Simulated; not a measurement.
CH₇NSi and related structures: several calculations on one system

Part 1: Relaxation

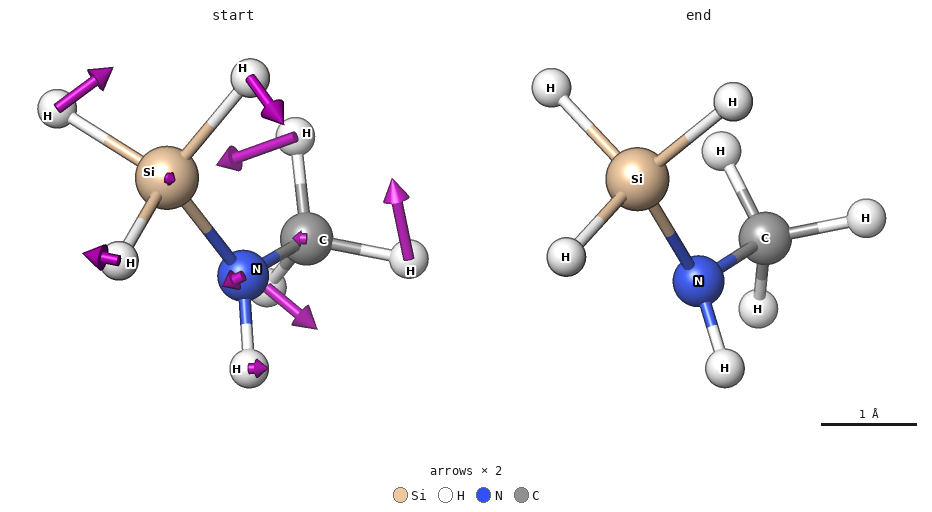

The structure of CH₇NSi before (left) and after (right) a relaxation, at one scale. The purple arrows give the displacements, 2 times their true length.

A ball-and-stick model, seen from a free direction.

It is one of the separated products of a reaction.

Level of theory: RKS PBE0-D4/def2-TZVP. Set-up: force threshold 0.005 eV/Å; at most 200 steps.

**Summarise the run.**

The atom that moves furthest after the best rigid fit is an H atom (0.50 Å). Largest moves by element: H 0.50 Å, N 0.14 Å, C 0.08 Å, Si 0.06 Å. Among the contacts that change: N–Si 1.705 → 1.716 Å. Bond angles that change, for instance: H–Si–N 113.6° → 108.6°, Si–N–C 126.8° → 123.1°, H–Si–H 108.6° → 110.9°. Among other motions, groups turn about C–N by about 20°. The energy falls by 0.018 eV in 15 accepted moves (16 points after the start). The largest force component goes from 0.18 to 0.0035 eV/Å. The line search rejected the trial step at point 13 of the run, counted from 0.

Part 2: Relaxation

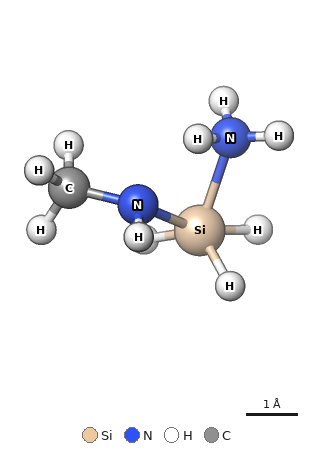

This is the input geometry for a relaxation of CH10N2Si (started from a transition state, displaced along its imaginary mode). Style: ball-and-stick. Shown at a tilt.

Method: RKS PBE0-D4/def2-TZVP.

Input
```yaml
crystal:
  periodic: [false, false, false]
  atoms:
    - {symbol: Si, position_ang: [-0.770992, 0.102887, -0.964978]}
    - {symbol: N, position_ang: [-0.645048, -1.594009, 0.069899]}
    - {symbol: H, position_ang: [0.395190, 0.599053, -1.759639]}
    - {symbol: H, position_ang: [-2.030299, 0.871581, -0.700059]}
    - {symbol: H, position_ang: [-1.367985, -0.750551, -2.125262]}
    - {symbol: H, position_ang: [-0.349702, -1.084905, 0.802543]}
    - {symbol: N, position_ang: [0.003617, 0.636526, 0.691647]}
    - {symbol: C, position_ang: [1.403234, 0.991086, 0.708425]}
    - {symbol: H, position_ang: [-1.533658, -2.045655, 0.246712]}
    - {symbol: H, position_ang: [0.019272, -2.270329, -0.286414]}
    - {symbol: H, position_ang: [-0.546812, 1.327380, 1.180851]}
    - {symbol: H, position_ang: [1.645870, 1.849356, 0.063805]}
    - {symbol: H, position_ang: [1.757840, 1.216347, 1.720642]}
    - {symbol: H, position_ang: [2.019173, 0.151433, 0.351828]}
basis:
  gaussian: {orbitals: def2-TZVP}
hamiltonian: {xc: pbe0, dispersion: d4}
relax: {f_tol: 0.005, max_steps: 200}
```

Command:
```bash
dft run in.yaml --threads 8 --pin off --events-out ev --progress --plain --max-ram 19148MiB
```

Question: Where does the relaxation end?

Answer: Over 56 accepted moves (59 points after the start) the energy falls by 135.3 kJ/mol. Largest force component: 4.2 eV/Å at the start, 0.003 eV/Å at the end. The line search rejected the trial steps at points 18, 53, 55 of the run, counted from 0. The forces were under the threshold at step 54 (counted from 0), but the run went on from there. The largest move after the best rigid fit is that of H6, 2.30 Å. By element the largest moves are H 2.30 Å, N 1.15 Å, Si 0.75 Å, C 0.43 Å. Near-neighbour distances that change, for instance: Si1–H6 2.171 → 4.519 Å, Si1–N2 1.992 → 3.515 Å, Si1–N7 1.905 → 1.705 Å, N2–H6 0.940 → 1.013 Å. Bonds break, among them: Si1–N2 (1.99 → 3.52 Å). Bond angles that change, for instance: H5–Si1–N7 163.0° → 113.6°, H3–Si1–N7 93.0° → 114.0°, H3–Si1–H4 125.4° → 108.4°.

Step by step:

```json
{"step": "0", "E − E(0), kJ/mol": "0.00", "largest force component, eV/Å": "4.1820", "note": ""}
{"step": "1", "E − E(0), kJ/mol": "-30.25", "largest force component, eV/Å": "0.7584", "note": ""}
{"step": "2", "E − E(0), kJ/mol": "-34.87", "largest force component, eV/Å": "0.7224", "note": ""}
{"step": "3", "E − E(0), kJ/mol": "-39.36", "largest force component, eV/Å": "0.6528", "note": ""}
{"step": "4", "E − E(0), kJ/mol": "-45.26", "largest force component, eV/Å": "0.2431", "note": ""}
{"step": "5", "E − E(0), kJ/mol": "-53.95", "largest force component, eV/Å": "0.5237", "note": ""}
{"step": "6", "E − E(0), kJ/mol": "-59.61", "largest force component, eV/Å": "0.9409", "note": ""}
{"step": "7", "E − E(0), kJ/mol": "-72.46", "largest force component, eV/Å": "1.2296", "note": ""}
{"step": "8", "E − E(0), kJ/mol": "-95.04", "largest force component, eV/Å": "0.9639", "note": ""}
{"step": "9", "E − E(0), kJ/mol": "-109.99", "largest force component, eV/Å": "0.5638", "note": ""}
{"step": "10", "E − E(0), kJ/mol": "-118.97", "largest force component, eV/Å": "0.3157", "note": ""}
{"step": "13", "E − E(0), kJ/mol": "-130.40", "largest force component, eV/Å": "0.1803", "note": ""}
{"step": "15", "E − E(0), kJ/mol": "-131.46", "largest force component, eV/Å": "0.2333", "note": ""}
{"step": "18", "E − E(0), kJ/mol": "-132.02", "largest force component, eV/Å": "0.0611", "note": "rejected"}
{"step": "20", "E − E(0), kJ/mol": "-132.49", "largest force component, eV/Å": "0.0671", "note": ""}
{"step": "23", "E − E(0), kJ/mol": "-132.80", "largest force component, eV/Å": "0.0921", "note": ""}
{"step": "25", "E − E(0), kJ/mol": "-132.97", "largest force component, eV/Å": "0.1418", "note": ""}
{"step": "28", "E − E(0), kJ/mol": "-133.29", "largest force component, eV/Å": "0.1144", "note": ""}
{"step": "31", "E − E(0), kJ/mol": "-133.67", "largest force component, eV/Å": "0.1257", "note": ""}
{"step": "33", "E − E(0), kJ/mol": "-133.90", "largest force component, eV/Å": "0.1551", "note": ""}
{"step": "36", "E − E(0), kJ/mol": "-134.34", "largest force component, eV/Å": "0.1744", "note": ""}
{"step": "38", "E − E(0), kJ/mol": "-134.56", "largest force component, eV/Å": "0.1849", "note": ""}
{"step": "41", "E − E(0), kJ/mol": "-134.79", "largest force component, eV/Å": "0.1197", "note": ""}
{"step": "44", "E − E(0), kJ/mol": "-134.99", "largest force component, eV/Å": "0.0910", "note": ""}
{"step": "46", "E − E(0), kJ/mol": "-135.11", "largest force component, eV/Å": "0.0487", "note": ""}
{"step": "49", "E − E(0), kJ/mol": "-135.22", "largest force component, eV/Å": "0.0258", "note": ""}
{"step": "51", "E − E(0), kJ/mol": "-135.25", "largest force component, eV/Å": "0.0258", "note": ""}
{"step": "54", "E − E(0), kJ/mol": "-135.27", "largest force component, eV/Å": "0.0036", "note": ""}
{"step": "56", "E − E(0), kJ/mol": "-135.28", "largest force component, eV/Å": "0.0091", "note": ""}
{"step": "59", "E − E(0), kJ/mol": "-135.28", "largest force component, eV/Å": "0.0030", "note": ""}
```

Final geometry:

```xyz
14

Si   -1.0460    0.8033   -0.9353
N     0.1501   -2.3249    0.1326
H    -0.4040   -0.0594   -1.9724
H    -1.8266    1.8656   -1.6254
H    -1.9944   -0.0818   -0.1966
H     0.6094   -3.1492    0.5000
N     0.0614    1.6120    0.0783
C     1.0457    1.0027    0.9459
H    -0.8353   -2.4042    0.3527
H     0.2299   -2.3588   -0.8765
H     0.0780    2.6170    0.0575
H     2.0701    1.2612    0.6517
H     0.9086    1.3014    1.9918
H     0.9527   -0.0847    0.8959
```

The end point in the same view:

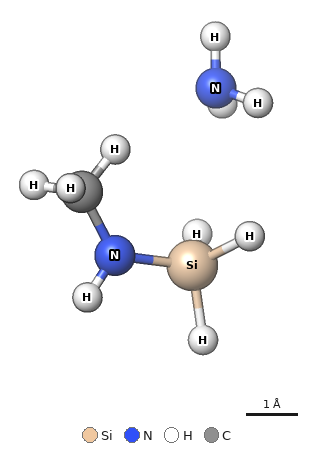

Part 3: Reaction

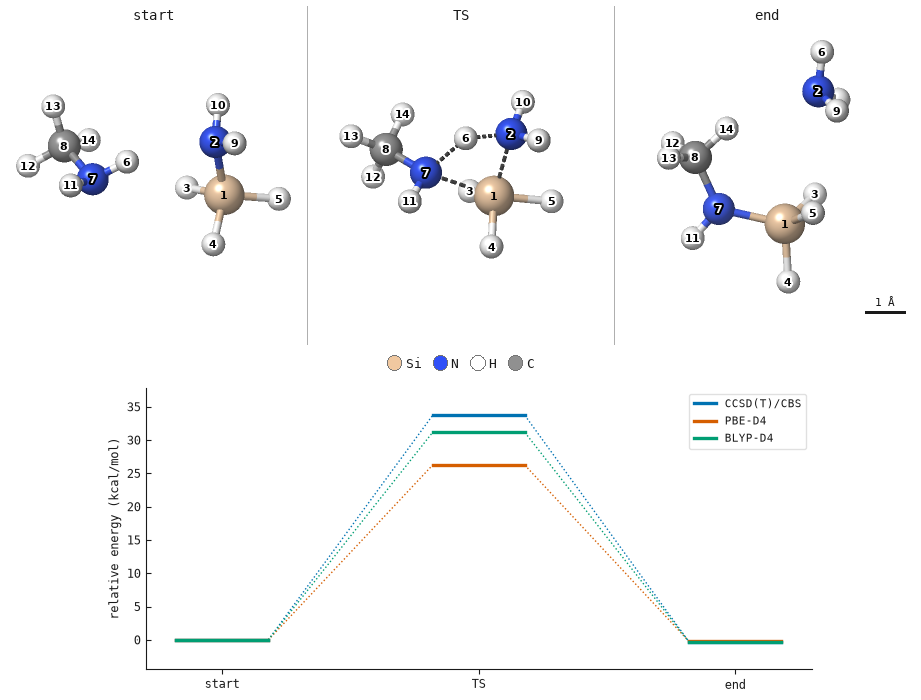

A reaction step of CH10N2Si, with its energy diagram. Style: ball-and-stick. Shown at a tilt. Dashed sticks mark bonds that form or break.

Stationary points at PBE0-D4/def2-TZVP, single-point energies with CCSD(T)/CBS, PBE-D4, BLYP-D4 (def2-TZVPP where no basis is named). The energies are electronic, without zero-point or thermal terms, and both ends are the minima reached downhill from the saddle, with any fragments still in contact. CCSD(T)/CBS stands for a frozen-core estimate: MP2 correlation extrapolated from def2-TZVPP and def2-QZVPP, CCSD(T) minus MP2 from the smaller set.

Q: What happens, and what does it cost?

A: Counted by bonded pieces, the start holds CH₅N + SiH₅N and the end holds CH₇NSi + NH₃. From the start over the saddle to the end, bonds form: Si1–N7 (3.52 → 1.99 → 1.71 Å), N2–H6 (2.30 → 1.19 → 1.01 Å). Bonds break: Si1–N2 (1.73 → 1.93 → 3.52 Å), H6–N7 (1.01 → 1.41 → 4.81 Å). The saddle has one imaginary mode, 1088i cm⁻¹. With CCSD(T)/CBS the barrier is 33.7 kcal/mol from the start and 34.0 kcal/mol from the end, and the end lies 0.3 kcal/mol below the start.

| level | barrier from the start (kcal/mol) | barrier from the end (kcal/mol) | the end less the start (kcal/mol) |
| --- | --- | --- | --- |
| CCSD(T)/CBS | 33.7 | 34.0 | −0.3 |
| PBE-D4 | 26.2 | 26.5 | −0.2 |
| BLYP-D4 | 31.1 | 31.5 | −0.3 |

Against CCSD(T)/CBS, BLYP-D4 comes closest on the barrier from the start (−2.6 kcal/mol) and PBE-D4 misses most (−7.5 kcal/mol).

Limits of the set-up: the start holds two separate molecules, 2.3 Å apart at their closest, whose relative position is a soft coordinate.

Wall times, where recorded: PBE-D4/def2-TZVPP (3 runs, 14 atoms), 1.1 to 1.2 s each; BLYP-D4/def2-TZVPP (3 runs, 14 atoms), 1.1 to 1.4 s each; PBE0-D4/def2-TZVP relaxation (10 atoms), 14 s; PBE0-D4/def2-TZVP (14 atoms), 89 s; PBE0-D4/def2-TZVP vibrational analysis (3 runs, 14 atoms), 90 to 97 s each. They ran on 8 threads of Arm Neoverse V1. Each time covers all that its run computed. The hosts were shared with other jobs. The program was a development build.
